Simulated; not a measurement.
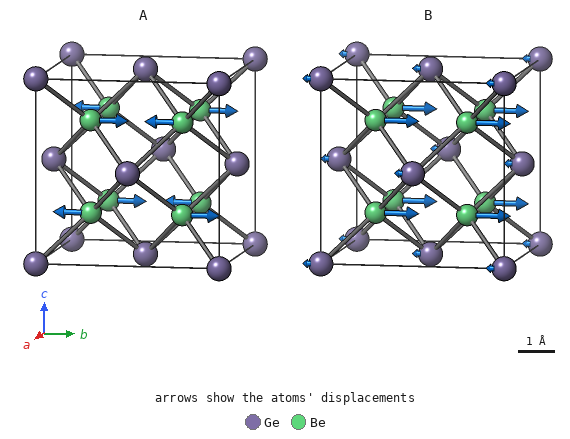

Modes of a crystal of Be2Ge (a generated structure) at a fixed volume, space group Fm-3m (No. 225), at the zone centre (one member of each degenerate set). The blue arrows give the relative displacements of the atoms. The picture is a ball-and-stick view of the conventional cell (4 times the calculation's cell), seen slightly off an axis. Lengths and directions refer to the drawn axes.

All numbers below come from an electronic-structure code, DFT PBEsol, scalar-relativistic, plane waves, PAW.

The frequencies depend somewhat on the k-mesh and the smearing.

Which are infrared-active and which Raman-active?

Answer. A is T₂g, Raman-active by symmetry (409 cm⁻¹). B is T₁u, infrared-active by symmetry (432 cm⁻¹). The crystal has a centre of inversion, so no mode is both. In a metal the free carriers screen the infrared response.

The PBEsol phonon run behind this needed 62 s (wall time) on one thread of Arm Neoverse N1. Command: `dft run input.yaml --threads 1 --pin off --max-ram 1228MiB --backend cpu --events-out ev --progress --plain --runs-dir out`. The host was shared, and the program was a development build.
